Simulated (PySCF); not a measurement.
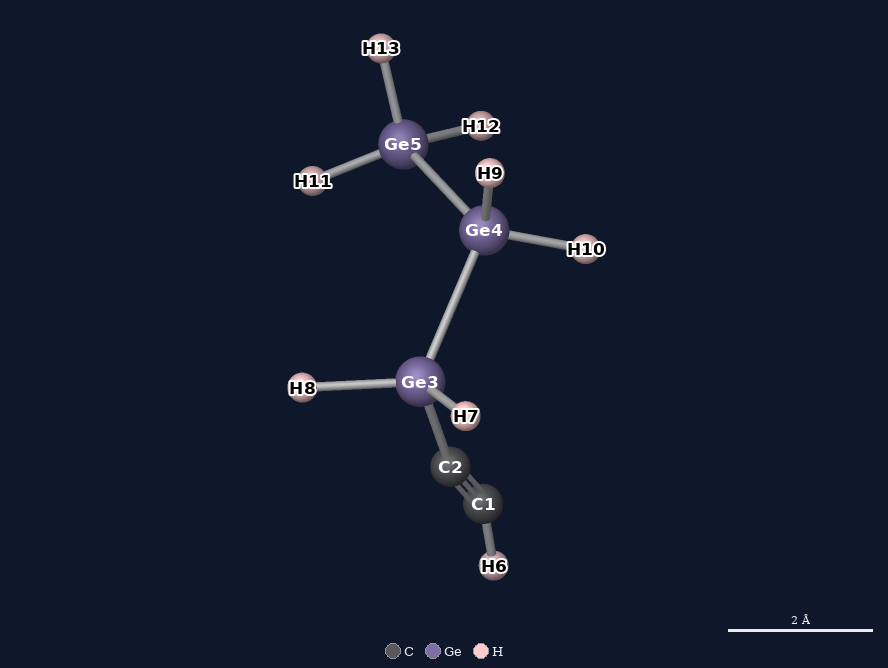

Orthographic view with a scale bar. Geometry: a frame of a GFN2-xTB molecular-dynamics simulation, not a minimum.

Give an XYZ file in the frame of the picture: x to the right, y up, z towards the viewer, origin at the mean of the atomic positions.

```xyz
13
C2H8Ge3
C    0.57  -2.88  -1.04
C    0.11  -2.36  -0.07
Ge  -0.31  -1.17   1.38
Ge   0.58   0.94   0.71
Ge  -0.55   2.15  -1.11
H    0.71  -3.74  -1.64
H    0.32  -1.65   2.58
H   -1.96  -1.25   1.53
H    0.66   1.75   2.00
H    2.00   0.68   0.30
H   -1.82   1.64  -1.71
H    0.54   2.41  -2.29
H   -0.86   3.49  -0.65
```

The PBE0/pcSseg-1 NMR shielding run behind this (13 atoms in its input) took 83 s on one thread (processor not recorded).
